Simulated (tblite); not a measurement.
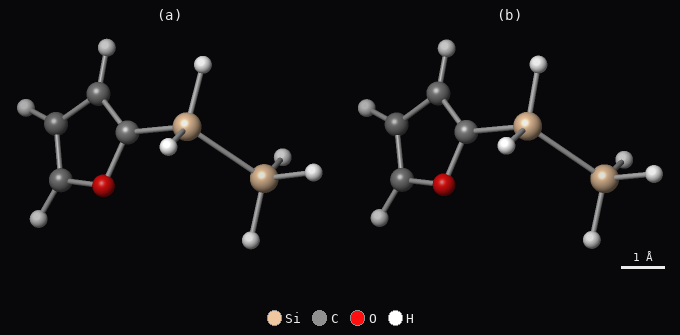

The structure of C$_{4}$H$_{8}$OSi$_{2}$ before (left) and after (right) a relaxation, at one scale.

Style: ball-and-stick. Shown from a free direction.

All numbers below come from GFN2-xTB geometry optimisation, gas phase (tblite). 

Describe what moved and what it gained.

Answer. An H atom moves most after the best rigid fit: 0.11 Å. By element the largest moves are H 0.11 Å, C 0.04 Å, O 0.03 Å, Si 0.02 Å. Near-neighbour distances that change, for instance: H–Si 1.501 → 1.469 Å, C–Si 1.843 → 1.874 Å, C–C 1.398 → 1.368 Å, C–O 1.385 → 1.357 Å. Among the angles between lasting bonds that change: Si–Si–H 110.2° → 114.6°, C–Si–H 108.6° → 104.9°, C–Si–H 110.3° → 106.9°. The energy falls by 0.132 eV in 33 geometry steps. The run took 0.18 s on 1 thread of Arm Neoverse V2 (shared host).
